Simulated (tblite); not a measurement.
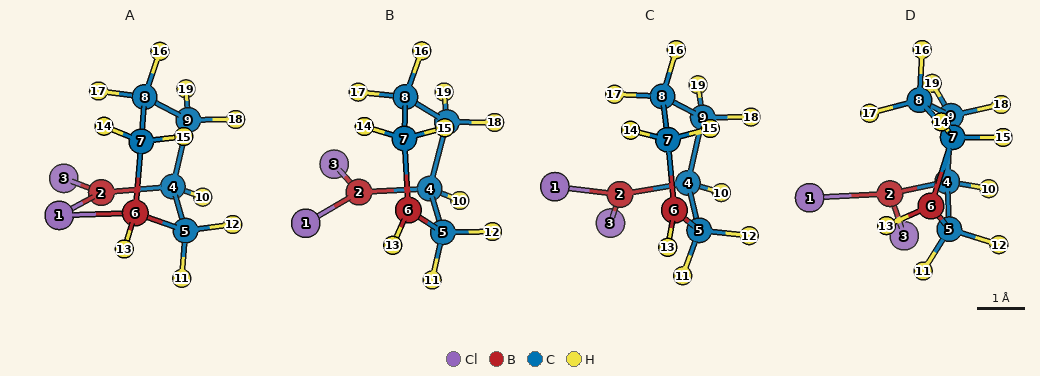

4 geometries from one relaxation of C₅H₁₀B₂Cl₂, in shuffled order. A ball-and-stick model, seen from a free direction.

Theory: GFN2-xTB geometry optimisation, gas phase (tblite 0.8.0). 

Order the frames from highest to lowest energy.

D, C, B, A. They are steps 0, 72, 99, 146, at +131.4 kJ/mol, +21.6 kJ/mol, +13.5 kJ/mol relative to the last. Over 146 geometry steps the energy falls by 131.4 kJ/mol. The largest move after the best rigid fit is that of Cl3, 1.92 Å. By element the largest moves are Cl 1.92 Å, H 1.37 Å, C 0.72 Å, B 0.54 Å. Among the contacts that change: Cl1–B6 3.885 → 2.054 Å, Cl1–C5 3.404 → 2.755 Å, B2–Cl3 1.871 → 1.698 Å, Cl1–B2 1.847 → 1.744 Å. New bonds form: Cl1–B6 (3.88 → 2.05 Å). Among the angles between lasting bonds that change: B6–C7–C8 102.5° → 113.6°, Cl1–B2–C4 122.9° → 112.0°, Cl3–B2–C4 118.0° → 128.6°. Groups turn about C4–C5 by about 45°, C4–C9 by about 35°, C7–C8 by about 30°.

Time and hardware: the GFN2-xTB geometry optimisation behind this (19 atoms in its input) needed 1.2 s of wall time on one thread of Intel Xeon 6975P-C, with a peak memory of 0.18 GiB. The host was shared with other jobs.
